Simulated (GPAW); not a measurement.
# Core-hole calculation of the C K edge in a C monolayer, part 2 of 2

Aim: the polarisation-dependent near-edge structure of a C monolayer.

GPAW 26.7.0; X-ray absorption from dipole matrix elements to empty bands, plane-wave PAW PBE.

So far. Step 3 (Ground state of the crystal): The mesh shows no gap, so the system is treated as a metal and the core electron is put at the Fermi level (neutral cell).

**5. Spectrum with XCH, C atom 1**

The holes are 7.4 Å apart. In GPAW the data set carries the hole's charge, so charge=0 means a charged cell and charge=-1 a neutral one. The excited electron is kept in the cell, where it fills the lowest empty states and screens the hole. After the field has converged, empty bands are computed with the density fixed and the dipole matrix elements are summed.

The absorber has 3 C at 1.42 Å (trigonal planar).

Input file xas.py:

```python
import numpy as np
from ase import Atoms
from ase.parallel import parprint, paropen
from gpaw import GPAW, PW, FermiDirac, Mixer, MixerDif, setup_paths
from gpaw.test import gen
setup_paths.insert(0, '.')
gen('C', name='fch1s', xcname='PBE', corehole=(1, 0, 1), write_xml=True)
from gpaw.mpi import world
world.barrier()

atoms = Atoms('C18',
    cell=[[7.38, 0, 0],
     [-3.69, 6.39126748, 0],
     [0, 0, 10.4]],
    scaled_positions=[[0, 0, 0.5],
     [0, 0.3333333, 0.5],
     [0.3333333, 0, 0.5],
     [0, 0.6666667, 0.5],
     [0.3333333, 0.3333333, 0.5],
     [0.6666667, 0, 0.5],
     [0.3333333, 0.6666667, 0.5],
     [0.6666667, 0.3333333, 0.5],
     [0.6666667, 0.6666667, 0.5],
     [0.2222222, 0.1111111, 0.5],
     [0.2222222, 0.4444444, 0.5],
     [0.5555556, 0.1111111, 0.5],
     [0.2222222, 0.7777778, 0.5],
     [0.5555556, 0.4444444, 0.5],
     [0.8888889, 0.1111111, 0.5],
     [0.5555556, 0.7777778, 0.5],
     [0.8888889, 0.4444444, 0.5],
     [0.8888889, 0.7777778, 0.5]],
    pbc=True)
atoms.calc = calc = GPAW(legacy_gpaw=True, mode=PW(400, force_complex_dtype=True), xc='PBE', setups={0: 'fch1s'},
    kpts={'size': (4, 4, 1), 'gamma': True}, occupations=FermiDirac(0.1),
    charge=-1, mixer=Mixer(0.05, 8, 50), maxiter=150,
    convergence={'density': 0.0001, 'eigenstates': 1e-6}, txt='scf.txt')
energy = atoms.get_potential_energy() + calc.get_reference_energy()
ef = calc.get_fermi_level()
out = dict(energy=energy, fermi=ef, forces=atoms.get_forces().tolist())
parprint(f'all-electron energy {energy:.4f} eV, Fermi level {ef:.4f} eV')
ev = np.array([[calc.get_eigenvalues(k, s) for k in range(len(calc.get_ibz_k_points()))] for s in range(calc.get_number_of_spins())])
out['homo'], out['lumo'], out['counts'] = ev[ev < ef].max(), ev[ev > ef].min(), sorted(set((ev < ef).sum((0, 2)).tolist()))
out['filled'] = (ev[:, 0] < ef).sum(1).tolist()

from ase.units import Ha
from gpaw.xas import dipole_matrix_elements
nb = int(calc.get_number_of_electrons() / 2) + 139
top, nb = nb, nb + 8 + nb // 12
nscf = calc.fixed_density(kpts={'size': (5, 5, 1), 'gamma': True}, nbands=nb,
    convergence={'bands': top, 'eigenstates': 5e-3}, maxiter=60, txt='nscf.txt')
cell = atoms.cell.array
ops = [cell.T @ U.T @ np.linalg.inv(cell.T) for U in nscf.wfs.kd.symmetry.op_scc]
E = np.arange(-6, 28, 0.1)
fwhm = np.interp(E, [4, 25], [0.9, 3.5])
Y, X, zero, highest = 0, 0, 1e9, 1e9
for spin in range(nscf.get_number_of_spins()):
    wfs = nscf.wfs
    mine = wfs.bd.get_slice()  # this rank's bands
    A = dipole_matrix_elements(wfs.setups[0])
    eps = np.zeros((wfs.kd.nibzkpts, nb))
    d = np.zeros((3, A.shape[1], wfs.kd.nibzkpts, nb), complex)
    for kpt in wfs.kpt_u:
        if kpt.s == spin and 0 in kpt.P_ani:
            eps[kpt.k, mine] = kpt.eps_n * Ha
            d[:, :, kpt.k, mine] = (kpt.weight * wfs.nspins / 2) ** 0.5 * np.inner(A, kpt.P_ani[0])
    world.sum(eps)
    world.sum(d)
    T = np.einsum('amkn,bmkn->abkn', d, d.conj()).real
    T = sum(np.einsum('ai,ijkn,bj->abkn', R, T, R) for R in ops) / len(ops)
    empty = eps > ef
    zero, highest = min(zero, eps[empty].min()), min(highest, eps[:, top - 1].min())
    lines = [(eps, T, empty)] if spin == 0 else lines + [(eps, T, empty)]
for eps, T, empty in lines:
    f = np.einsum('aakn->akn', T).reshape(3, -1)
    x = eps.ravel() - zero
    w = np.interp(x, E, fwhm) / 2.35482
    g = np.exp(-0.5 * ((E[:, None] - x) / w) ** 2) / (w * (2 * np.pi) ** 0.5)
    Y = Y + (f * empty.ravel()) @ g.T
    X = X + (f * ~empty.ravel()) @ g.T
out.update(E=E.round(2).tolist(), xas=Y.tolist(), xes=X.tolist(), zero=zero, valid=highest - zero, nk=len(eps), nb=nb)
for i in range(0, len(E), 10):
    parprint(f'{E[i]:7.2f}', *(f'{v:10.3e}' for v in Y[:, i]))
import json
with paropen('out.json', 'w') as f:
    json.dump(out, f)
```

On the command line:

```bash
> OMP_NUM_THREADS=1 mpirun -n 4 gpaw python xas.py
```

Numbers of over 12 decimals in the logs are rounded to 6 here.

Output:

```text
Input parameters:
  charge: -1
  convergence: {density: 0.0001,
                eigenstates: 1e-06}
  kpts: {gamma: True,
         size: (4, 4, 1)}
  maxiter: 150
  mixer: {backend: pulay,
          beta: 0.05,
          method: separate,
          nmaxold: 8,
          weight: 50}
  mode: {ecut: 400.0,
         force_complex_dtype: True,
         name: pw}
  occupations: {fixmagmom: False,
                name: fermi-dirac,
                width: 0.1}
  setups: {0: fch1s}
  xc: PBE

Initialize ...

[... PAW data sets ...]

Reference energy: -18192.934197  # eV

Spin-paired calculation

[... convergence settings ...]
Symmetries present (total): 4
  [... symmetry matrices ...]

16 k-points: 4 x 4 x 1 Monkhorst-Pack grid + [1/8,1/8,0.000000]
7 k-points in the irreducible part of the Brillouin zone
       k-points in crystal coordinates                weights
   0:     0.00000000    0.00000000    0.00000000          1/16
   1:     0.25000000   -0.25000000    0.00000000          2/16
   2:     0.25000000    0.00000000    0.00000000          4/16
   3:     0.25000000    0.25000000    0.00000000          2/16
   4:     0.50000000    0.00000000    0.00000000          2/16
   5:     0.50000000    0.25000000    0.00000000          4/16
   6:     0.50000000    0.50000000    0.00000000          1/16

Wave functions: Plane wave expansion
  Cutoff energy: 400.000 eV
  Number of coefficients (min, max): 8805, 8908
  Pulay-stress correction: 0.000000 eV/Ang^3 (de/decut=0.000000)
  Using FFTW library
  Wavefunction extrapolation:
    Improved wavefunction reuse through dual PAW basis

Occupation numbers: Fermi-Dirac:
  width: 0.1000  # eV

Eigensolver
   Davidson(niter=2)

Densities:
  Coarse grid: 35*35*48 grid
  Fine grid: 70*70*96 grid
  Total Charge: 0.000000

Density mixing:
  Method: separate
  Backend: pulay
  Linear mixing parameter: 0.05
  old densities: 8
  Width of damping distribution: 1.1
  Damping of long wavelength oscillations: 50

[... Hamiltonian set-up ...]
Number of atoms: 18
Number of atomic orbitals: 72
Number of bands in calculation: 48
Number of valence electrons: 73
Bands to converge: occupied

... initialized

Initializing position-dependent things.

Density initialized from atomic densities
Creating initial wave functions:
  48 bands from LCAO basis set

          C   C C   C C   C
               C     C     C
            C     C     C
             C   C C   C C   C

Atomic positions and initial magnetic moments

Positions:
   0 C      0.000000    0.000000    5.200000    ( 0.0000,  0.0000,  0.0000)
   1 C     -1.230000    2.130422    5.200000    ( 0.0000,  0.0000,  0.0000)
   2 C      2.460000    0.000000    5.200000    ( 0.0000,  0.0000,  0.0000)
   3 C     -2.460000    4.260845    5.200000    ( 0.0000,  0.0000,  0.0000)
   4 C      1.230000    2.130422    5.200000    ( 0.0000,  0.0000,  0.0000)
   5 C      4.920000    0.000000    5.200000    ( 0.0000,  0.0000,  0.0000)
   6 C     -0.000000    4.260845    5.200000    ( 0.0000,  0.0000,  0.0000)
[...]
15 C      1.230000    4.970986    5.200000    ( 0.0000,  0.0000,  0.0000)
  16 C      4.920000    2.840563    5.200000    ( 0.0000,  0.0000,  0.0000)
  17 C      3.690000    4.970986    5.200000    ( 0.0000,  0.0000,  0.0000)

Unit cell:
           periodic     x           y           z      points  spacing
  1. axis:    yes    7.380000    0.000000    0.000000    35     0.1826
  2. axis:    yes   -3.690000    6.391267    0.000000    35     0.1826
  3. axis:    yes    0.000000    0.000000   10.400000    48     0.2167

  Lengths:   7.380000   7.380000  10.400000
  Angles:   90.000000  90.000000 120.000000

Effective grid spacing dv^(1/3) = 0.2028

iter:   1  -190.633421
iter:   2  -188.138343   -0.75  -0.78
iter:   3  -180.205042   -0.95  -0.80
iter:   4  -179.339361   -2.10  -1.00
iter:   5  -178.169871   -1.09  -1.07
iter:   6  -177.985790   -2.23  -1.57
iter:   7  -177.939982   -1.94  -1.66
iter:   8  -177.995488   -2.56  -1.87
iter:   9  -177.931454   -2.64  -1.72
iter:  10  -177.832939   -2.47  -1.87
iter:  11  -177.832927   -4.09  -2.93
iter:  12  -177.832831c  -4.65  -3.01
iter:  13  -177.832835c  -5.10  -3.25
iter:  14  -177.832800c  -5.79  -3.43
iter:  15  -177.832792c  -6.11c -3.52
iter:  16  -177.832828c  -6.49c -3.85
iter:  17  -177.832786c  -6.66c -3.89
iter:  18  -177.832775c  -7.06c -4.04c

Converged after 18 iterations.

Dipole moment: (8.040939, -4.642439, 0.000000) |e|*Ang

Energy contributions relative to reference atoms: (reference = -18192.934197)

Kinetic:       +155.361944
Potential:     -162.860650
External:        +0.000000
XC:            -170.350276
Entropy (-ST):   -0.101301
Local:           +0.066857
SIC:             +0.000000
--------------------------
Free energy:   -177.883425
Extrapolated:  -177.832775

Showing only first 2 kpts
 Kpt  Band  Eigenvalues  Occupancy
  0    34     -1.66307    2.00000
  0    35     -0.91132    1.99987
  0    36     -0.91131    1.99987
  0    37     -0.83294    1.99971

  1    34     -2.59449    2.00000
  1    35     -2.23114    2.00000
  1    36     -0.04548    1.44862
[...]
Fermi level: 0.05111

No gap
No difference between direct/indirect transitions

Forces in eV/Ang:
  0 C    -0.00006    0.00004    0.00000
  1 C     0.33568   -0.38220    0.00000
  2 C    -0.49788   -0.09904    0.00000
  3 C    -0.16317    0.48070    0.00000
  4 C    -0.33470   -0.38193    0.00000
  5 C     0.49883   -0.09961    0.00000
  6 C     0.00068   -0.00039    0.00000
[...]
15 C    -0.12463   -0.07200    0.00000
 16 C    -0.33673   -0.19368    0.00000
 17 C    -0.00070   -0.09811    0.00000
Scalar-relativistic atomic PBE calculation for C (Carbon, Z=6)
Core hole in 1s state (1s occupation: 1.0)
300 radial gridpoints.
|------------------------------------------------|
|------------------------------------------------|
[... the atom generator's iteration count ...]

Energy contributions:
-------------------------
Kinetic:      +26.485384
XC:            -3.485579
Potential:    -49.578981
-------------------------
Total:        -26.579177

state      eigenvalue         ekin         rmax
-----------------------------------------------
1s^1.0 :   -12.360196    17.354082        0.168
2s^2.0 :    -1.099219     2.380344        1.061
2p^2.0 :    -0.784094     2.185307        0.924
-----------------------------------------------
(units: Bohr and Hartree)

Generating PAW setup
Kinetic energy of the core from tauc = 17.362309
Cutoffs:
rc(s)=1.200
rc(p)=1.200
rc(d)=1.200
rc(vbar)=1.080
rc(comp)=1.200
rc(nct)=1.200

Kinetic energy of the core states: 17.354082
Charge: 1.0
Core electrons: 1.0
Valence electrons: 4.0
Pseudo-core charge: 0.009353
Shape function alpha=6.944
Pseudo-electron charge 3.959458
state    eigenvalue         norm
--------------------------------
2s(2) :    -1.099219     1.082315
*s    :    -0.099219
2p(2) :    -0.784094     0.892738
*p    :     0.215906
*d    :     0.000000
--------------------------------

Diagonalizing with gridspacing h=0.050

state   all-electron     PAW
-------------------------------
2s:      -1.099219    -1.100079
2p:      -0.784094    -0.785584
*d:                   -0.070724
*f:                   -0.014625
-------------------------------
all-electron energy -18370.7670 eV, Fermi level 0.0511 eV
[...]
25.00  6.753e-05  6.862e-05  7.144e-05
  26.00  3.163e-05  3.280e-05  3.711e-05
  27.00  1.266e-05  1.343e-05  1.457e-05
```

It took 2 min on 4 MPI ranks of Arm Neoverse V1, shared host; peak memory 0.43 GiB.

The C K spectrum, C atom 1, excited-electron core hole (neutral cell) (energy from the lowest empty level; intensity scaled to a mean of 1 over the first 19 eV):

| E (eV) | isotropic | ε ∥ x | ε ∥ z |
| --- | --- | --- | --- |
| -2.0 | 0.00 | 0.00 | 0.00 |
| -0.5 | 0.34 | 0.00 | 1.03 |
| 1.0 | 0.34 | 0.00 | 1.01 |
| 2.5 | 0.38 | 0.00 | 1.15 |
| 4.0 | 0.27 | 0.02 | 0.78 |
| 5.5 | 0.89 | 0.97 | 0.73 |
| 7.0 | 2.37 | 3.14 | 0.85 |
| 8.5 | 1.17 | 1.43 | 0.66 |
| 10.0 | 1.08 | 1.28 | 0.68 |
| 11.5 | 1.30 | 1.77 | 0.36 |
| 13.0 | 0.89 | 1.16 | 0.34 |
| 14.5 | 0.92 | 1.23 | 0.30 |
| 16.0 | 1.11 | 1.43 | 0.45 |
| 17.5 | 0.87 | 1.01 | 0.59 |
| 19.0 | 0.82 | 0.99 | 0.49 |

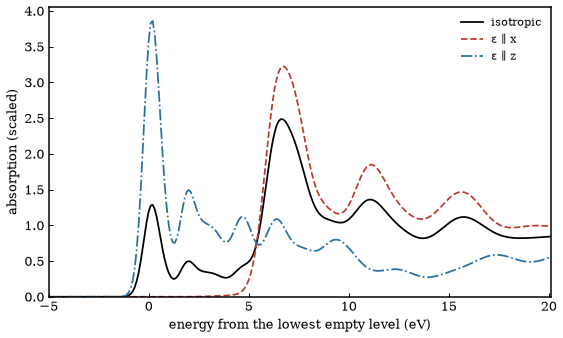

The C K edge, C atom 1, excited-electron core hole (neutral cell): main maxima at 0.2, 6.6 and 11.1 eV.

Main maxima below 19 eV (height): 0.2 eV (1.29), 2.0 eV (0.50), 6.6 eV (2.49), 11.1 eV (1.36) and 15.7 eV (1.12). A K edge sees empty p states; at this planar three-fold site the curve for the electric vector normal to the plane peaks at 0.2 eV, where it is mainly π* that absorbs: that direction carries over 70 % of the weight there.

The total-energy difference is 290.99 eV. One term is added: -6.71 eV, since the hole is spin-paired here and a spin-polarised one costs that much less in the free atom (computed apart). The photon energy is then 284.28 eV. The functional leaves an error of a few eV in such absolute values.

**6. Results**

```yaml
absorber_and_edge: C K, atom 1 of the ground-state input (counted from 1)
surroundings: 3 C at 1.42 Å (trigonal planar)
highest_intensity_below_16_ev: 6.6 eV above the zero, height 2.49
photon_energy_of_the_zero_with_the_added_terms: 284.3 eV (raw 291.0 eV; uncertain by a few eV)
```

The C K edge of atom 1, with 3 C at 1.42 Å (trigonal planar), has its highest intensity of the first 16 eV at 6.6 eV above the zero, near 291 eV in photon energy (uncertain by a few eV), 2.5 times the mean level of the first 19 eV (Gaussian full width 0.9 eV up to 4 eV, rising linearly to 3.5 eV at 25 eV). At the C K edge of atom 1 polarisation matters most near 0.2 eV, where the curves differ by 3.9 on this scale. The unit cell's mesh shows no gap over 0.35 eV. That is right for a metallic compound; for a small-gap or correlated insulator it would be the fault of the functional or of the assumed magnetic order, and the hole would be screened too well. The first peak sits at the Fermi energy, where the partly filled level is cut, so its height is uncertain. Some eV above the zero the states pass the vacuum level, and features normal to the sheet may then be states of the box. Lifetime broadening is put in by hand, and intensities beyond about 20 eV depend on it and on the partial waves.

[Banner, clock and machine lines of the logs are left out without a mark of their own.]

[Logs are printed without paths, hosts, clocks, repeated set-up lines and the standing remarks that a program may print on its own settings, such as how far it seeks lower states.]

[Hosts, paths, dates, database ids (printed as entryN), source tags and the programs' standing remarks are cut or masked in the printed files.]

[Lists of maxima count a maximum above −3 eV only where it reaches 4 % of the highest in the window and stands out from its surroundings by 2 % of it (1.5 % where it reaches 55 %); shoulders and weaker maxima are passed over, and of the rest the first, up to two pre-edge ones and the few strongest are named.]
